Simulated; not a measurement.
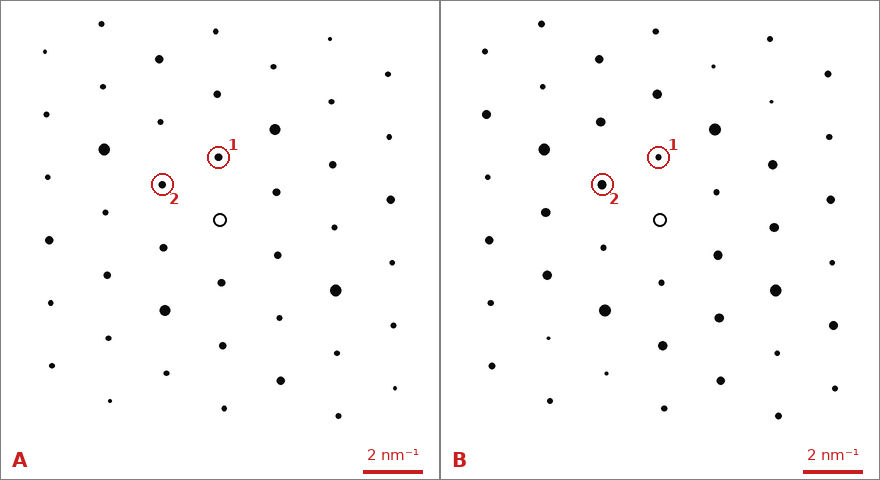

Kinematic electron diffraction patterns (120 kV, B = 0.5 Å², same scale) along [100] of the run's own cell, for the start and the end of one relaxation of Li2NbS4F with DFT, PAW plane waves, r2scan. k mesh 6×6×6. The start is a generated model structure, and the relaxation ends in the nearest stationary point of its symmetry, not necessarily the ground state. Spot 1 is 0 -1 0 and spot 2 is 0 0 -1 in both.

Start structure:

```
CELL_PARAMETERS angstrom
-3.06611 3.06611 3.60548
3.06611 -3.06611 3.60548
3.06611 3.06611 -3.60548
ATOMIC_POSITIONS crystal
Nb 0.00000 0.00000 0.00000
F 0.50000 0.50000 0.00000
S 0.46722 0.46722 0.60724
S 0.53278 0.14002 0.00000
S 0.85998 0.85998 0.39276
S 0.14002 0.53278 0.00000
Li 0.75000 0.25000 0.50000
Li 0.25000 0.75000 0.50000
```

Which pattern belongs to the start structure, and which to the relaxed one?

Answer. B is the start: its cell gives d(1) = 4.671 Å, d(2) = 4.336 Å and an angle of 57.4°. The spot positions hardly differ, so the intensities decide: those computed from the start structure match B, and A is the relaxed structure.

Name reflections whose intensity changes strongly on relaxation.

Answer. 0 1 1 goes from 39 to 4.6 % of the strongest spot; 0 2 0 goes from 45 to 16 % of the strongest spot; 0 0 1 goes from 36 to 13 % of the strongest spot.

What did the relaxation do to the structure and the energy?

Answer. The cell was held fixed; with the mean shift removed, the atoms moved by up to 0.60 Å relative to the cell (S most); the space group stayed I-42m (No. 121); the free energy fell by 650 meV an atom.

The run behind this (8 atoms in its input) took 2.6 min of wall time on 2 threads of Arm Neoverse V1, with a peak memory of 0.86 GiB. Launch command: `dft run input.yaml --threads 2 --pin off --max-ram 2560MiB --backend cpu --events-out ev --progress --plain --runs-dir out`. The host was shared with other jobs. The program was a development build.
